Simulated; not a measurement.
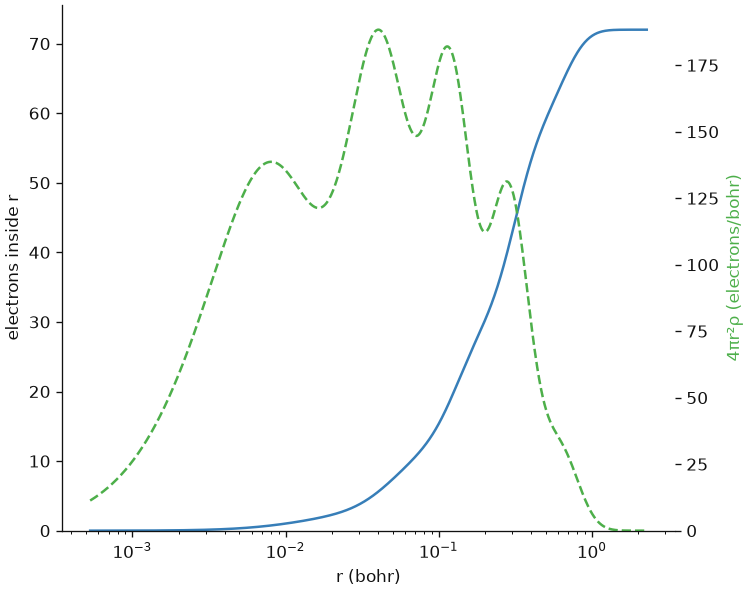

Am²³⁺ (Z = 95, 72 electrons); electrons: [Xe] 4f14 5d4 (high spin). Level of theory: scalar-relativistic Kohn-Sham, PBEsol, spin-polarised, spherical densities, finite nucleus. Computed with the in-house radial solver.

```
Z 95
configuration [Xe] 4f14 5d4
relativity scalar-relativistic
functional pbe_sol,pbe_sol
spin polarised
nucleus finite rms 5.9048 fm
c 137.035999084
```

The plot shows the number of electrons inside radius r (solid) and the radial density 4πr²ρ (dashed).

Question: Read the plot.

Answer: The count levels off at 72 electrons. Half of them lie within 0.249 bohr, 90 % within 0.651 bohr and 99 % within 1.03 bohr. The radial density has minima at 0.0164, 0.0714 and 0.200 bohr, where the count stands at 1.8, 10.8 and 30.2; these part the shells that the density resolves.

The run behind this took 0.25 s (wall time) on one thread (processor not recorded).
